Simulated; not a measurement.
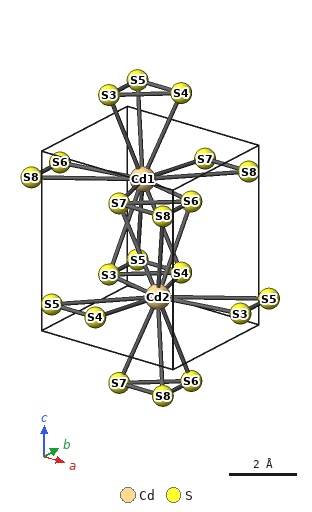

A crystal of CdS3 (a generated structure, set up in P6_3/mmc), before the relaxation. Style: ball-and-stick. Shown: the cell of the calculation, slightly off an axis.

Level of theory: DFT PBE, scalar-relativistic, plane waves, PAW.

The input:
```yaml
crystal:
  lattice:
    - [6.5856395179, 0.0, 0.0]
    - [-3.292819759, 5.7033311227, 0.0]
    - [0.0, 0.0, 5.5393632132]
  atoms:
    - { symbol: Cd, position: [0.3333333333, 0.6666666667, 0.75] }
    - { symbol: Cd, position: [0.6666666667, 0.3333333333, 0.25] }
    - { symbol: S, position: [0.2225630795, 0.4451261591, 0.25] }
    - { symbol: S, position: [0.5548738409, 0.7774369205, 0.25] }
    - { symbol: S, position: [0.2225630795, 0.7774369205, 0.25] }
    - { symbol: S, position: [0.7774369205, 0.5548738409, 0.75] }
    - { symbol: S, position: [0.4451261591, 0.2225630795, 0.75] }
    - { symbol: S, position: [0.7774369205, 0.2225630795, 0.75] }
basis:
  ecutwfc: 420
kpoints:
  mp_grid: { grid: [6, 6, 8] }
hamiltonian:
  xc: pbe
scf:
  occupations: { method: gaussian, width: 0.1 }
output:
  forces: true
  stress: true
  eigenvalues: true
  write_density: true
  write_potential: true
  elf: true
  volumetric_format: npy
relax:
  adjacent_minimum: "off"
  f_tol: 0.01
  max_steps: 80
  cell: { stress_tol: 0.05 }
```

Launched with:
```bash
dft run input.yaml --threads 1 --pin off --max-ram 2560MiB --backend cpu --events-out ev --progress --plain --runs-dir out
```

Question: Predict the outcome.

Answer: Over 11 accepted moves (14 points after the start) the energy falls by 0.469 eV per cell of the calculation. Largest force component: 0.08 eV/Å at the start, under 0.0001 eV/Å at the end. Pressure: 0.22 GPa at the start and 0.00 GPa at the end. The line search rejected the trial step at point 4 of the run, counted from 0. At 2 points the geometry stayed and the basis and grid were re-selected for the new cell (energy shift of 34.0 meV per cell of the calculation at most each time). The largest moves relative to the cell, 0.12 Å, are those of S3, S4, S5, S6, S7 and S8. S7 goes along [2 1 0]. Cd stays in place. The drawn cell changes as follows: a = b 6.586 → 6.936 Å (+5.3 %), c 5.539 → 6.730 Å (+21.5 %); the volume changes by +34.8 %. Among the contacts that change: Cd1–S3 3.044 → 3.576 Å, Cd1–S6 3.354 → 3.557 Å, S3–S4 2.188 → 2.097 Å. The space group stays P6_3/mmc (No. 194).

The structure at the end:

```xyz
8
Lattice="6.9356 0.0000 0.0000 -3.4678 6.0064 0.0000 0.0000 0.0000 6.7301" Properties=species:S:1:pos:R:3 pbc="T T T"
Cd    0.0000    4.0043    5.0476
Cd    3.4678    2.0021    1.6825
S     0.0000    2.7937    1.6825
S     1.0484    4.6096    1.6825
S    -1.0484    4.6096    1.6825
S     3.4678    3.2127    5.0476
S     2.4194    1.3968    5.0476
S     4.5162    1.3968    5.0476
```

After the run, drawn alike:

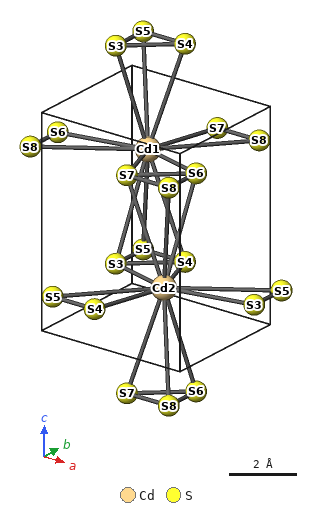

The PBE cell relaxation behind this (8 atoms in its input) took 11 min of wall time on one thread of Arm Neoverse N1, with a peak memory of 0.67 GiB. The host was shared with other jobs. The program was a development build.
